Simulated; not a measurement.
# Single-point calculation of PtS2

- system: PtS2 (slab, 3 atoms in the cell)
- method: DFT PBE+D3(BJ), scalar-relativistic, plane waves, PAW, PAW set soft_1, no spin polarisation

Figures and captions count atoms from 1; the log counts them from 0 in places.

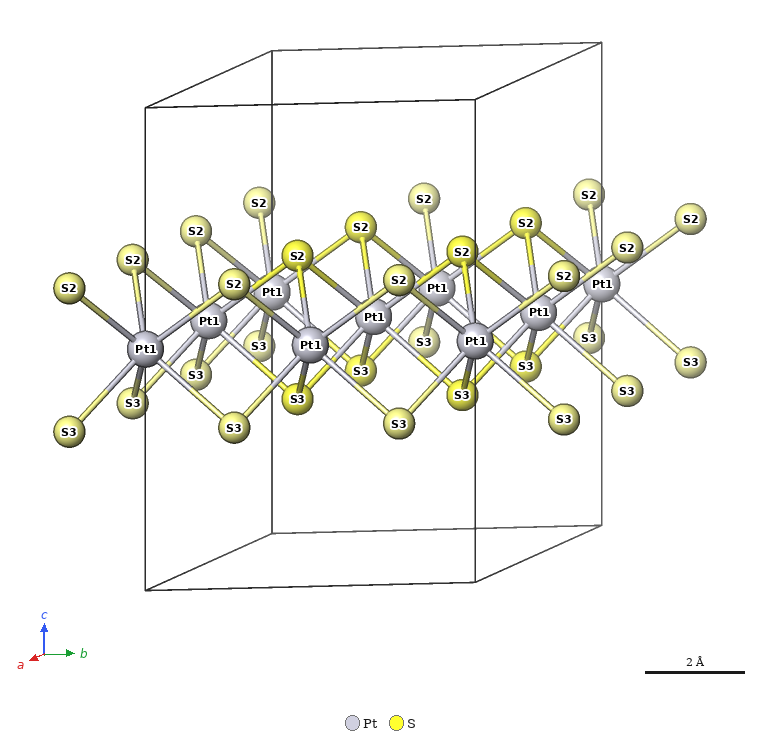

Figure 1. The input geometry (ball-and-stick view of the 2 × 2 repeat of the cell, with the vacuum cut short, seen slightly off an axis; neighbours outside the cell are drawn fainter; atoms are numbered from 1 in the order of the input). An atom can appear more than once, as a periodic image. Near neighbours in the periodic cell (some may lie outside the picture): Pt has 6 S at 2.44 Å; S has 3 Pt at 2.44 Å.

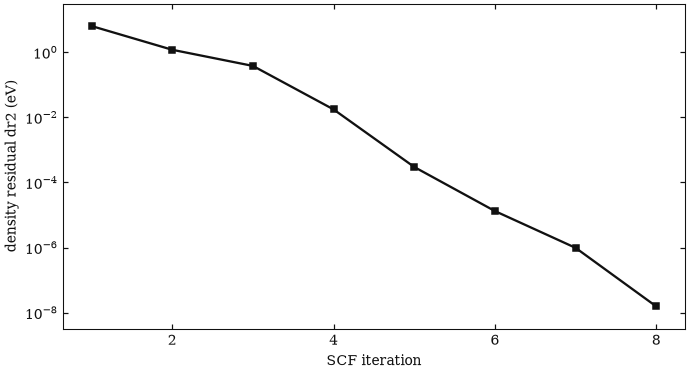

Figure 2. Convergence of the self-consistent field: density residual dr2 against the SCF iteration. The residual falls at every step.

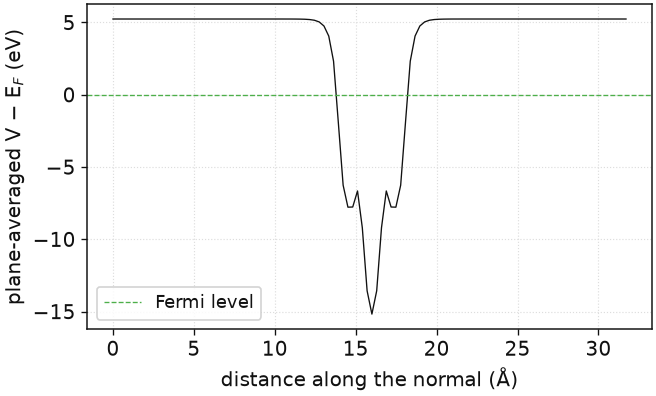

Figure 3. Plane average of the electrostatic potential energy of an electron across the cell, from the Fermi level. The vacuum level lies 5.24 eV above the Fermi level.

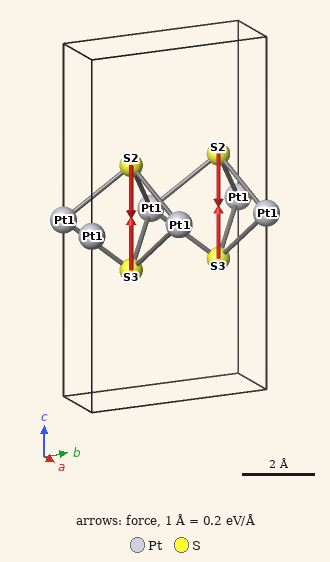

Figure 4. Forces on the atoms as red arrows (ball-and-stick view of the 1 × 2 repeat of the cell, with the vacuum cut short, seen slightly off an axis; atoms are numbered from 1 in the order of the input). The largest act on S2, S3 (0.31 eV/Å). The geometry is not a stationary point of this energy.

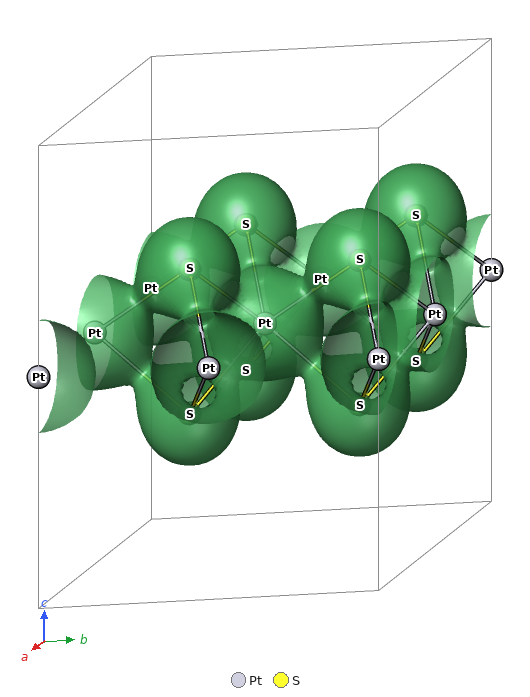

Figure 5. Isosurface of the valence charge density (pseudo) at 0.5 e/Å³ (green), seen slightly off an axis. Sticks mark near contacts. At this value the density is joined into sheets; it holds about 75 % of the electrons treated as valence (semicore included). On the grid the lowest density along these lines, outside the cores, is 0.59 e/Å³ (Pt–S, 2.44 Å). In a PAW calculation such maps are meaningful between the atoms, not at the nuclei.

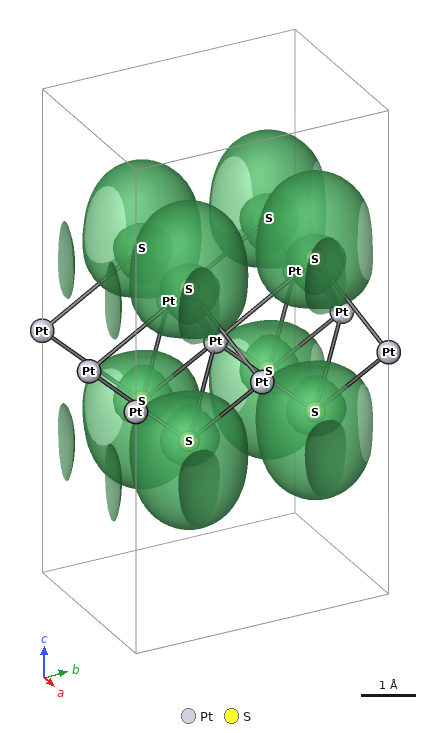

Figure 6. Isosurface of the electron localisation function at 0.65 (green), seen slightly off an axis. Only the valence region is drawn (cores and ρ < 0.01 e/Å³ removed). Sticks mark near contacts. Along the contacts the grid gives the following. Pt–S (2.44 Å): the ELF is about 0.40 at the midpoint.

The input that produced these results follows, with the program's output.

The input
```yaml
crystal:
  lattice:
    - [3.371, 0.0, 0.0]
    - [-1.6855, 2.9193716362, 0.0]
    - [0.0, 0.0, 32.0]
  atoms:
    - { symbol: Pt, position: [0.0, 0.0, 0.5] }
    - { symbol: S, position: [0.3333333333, 0.6666666667, 0.546203125] }
    - { symbol: S, position: [0.3333333333, 0.6666666667, 0.453796875] }
  periodic: [true, true, false]
basis:
  ecutwfc: 420
kpoints:
  mp_grid: { grid: [15, 15, 1] }
hamiltonian:
  xc: pbe
  pseudopotentials: { kind: paw, paw: { folder: soft_1 } }
  dispersion: d3bj
scf:
  occupations: { method: gaussian, width: 0.1 }
output:
  forces: true
  stress: true
  eigenvalues: true
  write_density: true
  write_potential: true
  elf: true
  volumetric_format: npy
```

Run as:
```bash
dft run input.yaml --threads 1 --pin off --max-ram 3072MiB --backend cpu --events-out ev --progress --plain --runs-dir out
```

Output
```
Engine: dft, x86_64-unknown-linux-gnu
Pseudopotentials: kind: paw
Pseudopotential: Pt, paw, valence charge 18, recommended cutoff 420 eV (normal), [file]
Pseudopotential: S, paw, valence charge 6, recommended cutoff 420 eV (normal), [file]
Functional definition: PBE
  parameter kappa = 0.804
  parameter beta = 0.06672455060314922
  exchange = pbe_x(kappa = kappa, mu = beta*pi^2/3)
  correlation = pbe_c(beta = beta)
Crystal: 3 atoms, lattice volume = 314.918 Å³
Basis set: ecut = 420 eV, 6215 PW (Γ), exchange–correlation on 48×48×432 points (8 copies of the dense FFT grid, shifted against one another)
Bands: 19, of which v1, the nominal top of the filled ones, is band 15 counted from 1 (14 counted from 0)
Symmetry: 12 space group operations
Space group: P-6m2 (ITA 187), of the structure as read, at distance tolerance 6.8e-5 Å
k-points: 27 of 225 (time reversal used)
Non-local potential: Pt, projectors of the file, l = 0: 3, l = 1: 2, l = 2: 2, l = 3: 1
Non-local potential: S, projectors of the file, l = 0: 2, l = 1: 2, l = 2: 1
PAW form: soft (Blöchl's): semilocal exchange-correlation on the pseudo side does not see the compensation charge
PAW one-centre angular grid: Pt, 590 points (default); XC on 64 Gauss nodes
PAW one-centre angular grid: S, 110 points (default); XC on 64 Gauss nodes
Initial density: superposition of atomic densities (neutral atoms: chi_scale 0, normalization atom)
Initial wavefunctions: pseudopotential atomic-orbital guess
Functional: x = pbe(κ = 0.804, μ = 0.2195149727645171), c = pbe(β = 0.06672455060314922)
SCF iter   1: F=—  HF=-14330.010908 eV  |F-HF|=—  |Δ(HF+E_count)|=         —  Δρ=3.86e-2  dr2=6.38e0  ethr=3.10e-3  ⟨swp⟩=16.5  Hψ=5136  notcnv=0
preconditioner: auto → LDOS  [metal: Δε(μ)=0.032 eV  Ē_g=8.604 eV  σ=0.100 eV  W_gap=0.18  n_scr=18 (ndim 8)  ℏωp=9.8 eV  f_vac=0.784  D(μ)=3.45/eV (n_scr^D=14)  β→1.0]
SCF iter   2: F=—  HF=-14329.228528 eV  |F-HF|=—  |Δ(HF+E_count)|=   7.82e-1  Δρ=1.54e-2  dr2=1.19e0  ethr=3.10e-3  ⟨swp⟩=3.8  Hψ=1503  notcnv=0
SCF iter   3: F=—  HF=-14329.067641 eV  |F-HF|=—  |Δ(HF+E_count)|=   1.61e-1  Δρ=9.46e-3  dr2=3.80e-1  ethr=3.10e-3  ⟨swp⟩=4.4  Hψ=1503  notcnv=0
SCF iter   4: F=—  HF=-14328.975156 eV  |F-HF|=—  |Δ(HF+E_count)|=   9.25e-2  Δρ=1.48e-3  dr2=1.75e-2  ethr=1.27e-3  ⟨swp⟩=3.4  Hψ=1321  notcnv=0
SCF iter   5: F=—  HF=-14328.971990 eV  |F-HF|=—  |Δ(HF+E_count)|=   3.17e-3  Δρ=4.30e-4  dr2=2.98e-4  ethr=5.83e-5  ⟨swp⟩=3.9  Hψ=1367  notcnv=0
SCF iter   6: F=—  HF=-14328.972213 eV  |F-HF|=—  |Δ(HF+E_count)|=   2.24e-4  Δρ=6.00e-5  dr2=1.32e-5  ethr=9.93e-7  ⟨swp⟩=3.6  Hψ=1198  notcnv=0
SCF iter   7: F=—  HF=-14328.972260 eV  |F-HF|=—  |Δ(HF+E_count)|=   4.71e-5  Δρ=1.59e-5  dr2=9.78e-7  ethr=4.41e-8  ⟨swp⟩=3.5  Hψ=1130  notcnv=0
SCF iter   8: F=-14328.972262 eV  HF=-14328.972262 eV  |F-HF|=6.50e-8  |Δ(HF+E_count)|=   1.64e-6  Δρ=2.64e-6  dr2=1.55e-8  ethr=3.33e-10  ⟨swp⟩=26.4  Hψ=7053  notcnv=0
SCF 1 converged in 8 iterations: F = -14328.972262 eV  dr2 = 1.55e-8
  greatest PAW one-centre occupation: 1.000 electrons in one spin orbital (limit 2), on the Pt atom at site 0 (counted from 0), in its partial waves of l = 0
WARN: The input density's exchange-correlation potential varies sharply where the density is thin. Do not read a vacuum level from v_tot or v_xc, or from such a field of the output density. On a cell that repeats whose density bears no net charge and no dipole along the vacuum's axis use v_es (v_loc + v_h of the components); under efield.dipole_correction with no amplitude use v_es + v_field, which holds any external_charges[].barrier, or the levels of the report's work_function block, which leave it out; under a non-zero efield.amplitude the vacuum is tilted and has no level; on a cell that repeats and bears such a dipole with no correction it is tilted too, and efield.dipole_correction with no amplitude gives each side of its ramp a level where efield: is served; in a cell that repeats whose density bears a net charge (total_charge, or a fill off its count) it is curved and has none; of a slab under crystal.periodic whose density bears no net charge use v_es, which has a level on each side, short of where the two are joined; of another it falls or rises all the way out and has none; of a slab beside external_charges read slab_vacuum_level instead, which it has where they leave it neutral. The grid or the basis barely resolves most such structure, and the values can differ between equally converged runs; as a rule a tighter scf.convergence.dr2_threshold does not remove it. Where the density itself ripples (under the LDA too) a higher basis.ecutwfc lessens it. The files hold the spikes' plane waves up to the density's cutoff. Files: v_tot and the like, and their columns of v_z.tsv (output.write_potential); v_xc and the like, and their columns of v_comp_z.tsv (output.write_potential_components); where files of the output density stand in their place, no point of their own thin density is over the threshold below, and this is of outcome.potential() and, of a run that writes arrays (npy), the arrays of these names. Measured: with its Gaussian average of σ = 0.25 Å subtracted twice, the exchange-correlation potential is over 0.1 eV at 97 of the grid points where the equally averaged density (valence and model cores) is under 1e-3 e/Å³, and 0.137 eV at the most among them, at an averaged density of 1.2e-6 e/Å³. See output.write_potential in the manual, Limitations
SCF converged after 8 iterations
Free energy (F): -14328.972262 eV
Harris-Foulkes:  -14328.972262 eV  (|F-HF|=6.50e-8)
Internal energy: -14328.963234 eV  (E = F + TS)
E sigma→0 (E₀):  -14328.967748 eV
Entropy (-TS):   -0.009028 eV (-3.009 meV/atom)
Fermi energy:    -5.240541 eV
--- Per-component energies (eV) ---
  E_band       = -799.431795
  E_kinetic    = 803.599087
  E_local      = -58518.017064  (includes V_loc(G=0)·N_el)
  E_nonlocal   = 273.269034
  E_hartree    = 28705.848953
  E_xc         = -407.477615
  E_vxc        = -433.297297  (∫ρ·V_xc dr)
  E_paw        = -10700.727339  (= ΣΔE_a)
  E_vpaw       = -336.696670  (= ΣTr[D̂ρ^β])
  E_aug_tail   = 0.001132  (compensation charges beyond the density's cutoff)
  E_ewald      = 25515.413269
  E_disp       = -0.872692  (pairwise vdW)
  E_smearing   = -0.009028  (= −TS)
  E_closure    = 0.000000  (closes the sum)
  Σ components = -14328.972262   (vs F -14328.972262, Δ=0.00e0)
--- Forces (eV/Å), atoms counted from 1 ---
  atom   1  Pt     0.00000000     0.00000000     0.00000000
  atom   2  S     -0.00000000     0.00000000    -0.30535663
  atom   3  S     -0.00000000     0.00000000     0.30535663
  max |Σ_I F_I| component: 1.57e-16 eV/Å
--- 2D stress c σ (N/m, compression-positive) ---
        0.278616      -0.000000       0.000000
        0.000000       0.278616       0.000000
        0.000000       0.000000       0.000000
  P = ½ c Tr σ = 0.2786 N/m
--- Band table (eV; the first three rows and the last of 27) ---
  k-point 0: bands = ["-104.4691", "-58.9027", "-58.4685", "-58.4685", "-20.3684", "-18.7060", "-12.0389", "-10.3645", "-10.3645", "-9.7537", "-9.7537", "-7.8770", "-7.3852", "-4.7848", "-4.7848", "-4.4753", "-4.4753", "-1.7480", "-0.3945"]
  k-point 1: bands = ["-104.4690", "-58.9025", "-58.4702", "-58.4689", "-20.3154", "-18.6840", "-11.9797", "-10.4435", "-10.3105", "-9.8236", "-9.8048", "-7.9280", "-7.3058", "-4.9432", "-4.7297", "-4.6696", "-4.5678", "-1.4929", "-0.3160"]
  k-point 2: bands = ["-104.4689", "-58.9019", "-58.4749", "-58.4701", "-20.1612", "-18.6203", "-11.8172", "-10.6481", "-10.1520", "-9.9991", "-9.9425", "-8.0876", "-7.1590", "-5.2619", "-5.0828", "-4.8210", "-4.5831", "-0.9336", "-0.0887"]
  k-point 26: bands = ["-104.4679", "-58.8969", "-58.4976", "-58.4941", "-18.6595", "-18.0182", "-11.9239", "-11.5782", "-10.3117", "-10.2972", "-9.1179", "-9.0153", "-8.3261", "-7.9695", "-5.5422", "-4.7503", "-4.0077", "-0.4578", "0.0007"]
```

Summary

```json
{"quantity": "outcome", "value": "converged"}
{"quantity": "electrons treated", "value": "30"}
{"quantity": "free energy", "value": "−14328.9723 eV"}
{"quantity": "work function, top face", "value": "5.24 eV"}
{"quantity": "work function, bottom face", "value": "5.24 eV"}
{"quantity": "Fermi energy", "value": "−5.241 eV"}
{"quantity": "gap on the k-point mesh", "value": "none (metallic)"}
{"quantity": "work function (upper face)", "value": "5.24 eV"}
{"quantity": "largest force (length of the vector)", "value": "0.305 eV/Å"}
{"quantity": "hardware", "value": "1 thread of Intel Xeon (Granite Rapids), 64 GiB of memory available, shared host"}
{"quantity": "wall time", "value": "12 s"}
{"quantity": "peak memory", "value": "0.54 GiB"}
```

Notes

The program warns: the exchange-correlation potential is rough where the density is thin. Spin–orbit coupling is left out, which matters for Pt.
